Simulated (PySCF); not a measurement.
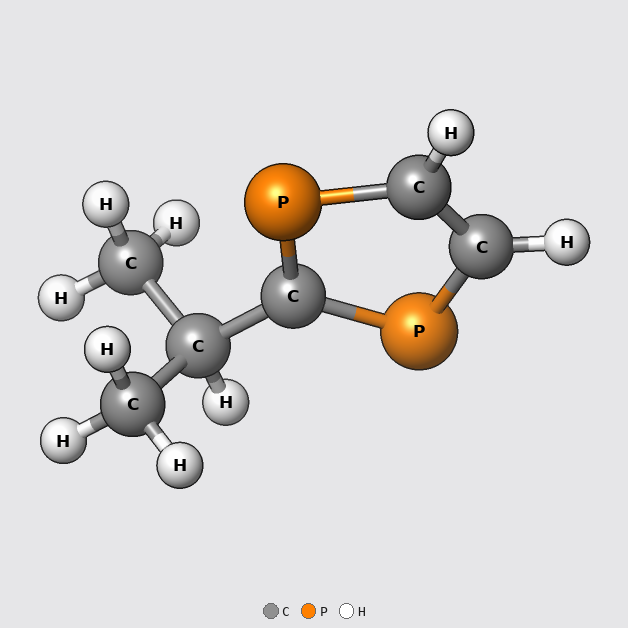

Charge −1, singlet. The geometry was computed by an optimisation with GFN2-xTB. No frequency run is at hand to confirm it as a minimum. Method: ωB97X-D/def2-SVPD, gas phase (PySCF 2.14.0).

What does the calculation give?

The species is C6H9P2(-) (`CC(C)c1pcc[p-]1`).
- HOMO energy (Kohn–Sham orbital): −2.55 eV
- mean static polarisability: 133.2 bohr³

The geometry is semi-empirical. Around P such bond lengths and angles can be off by a tenth of an ångström or more and by several degrees, and values that hang on the shape move with them.

The TDDFT wB97X-D/def2-SVPD run behind this (17 atoms in its input) took 2.9 min on one thread (processor not recorded).
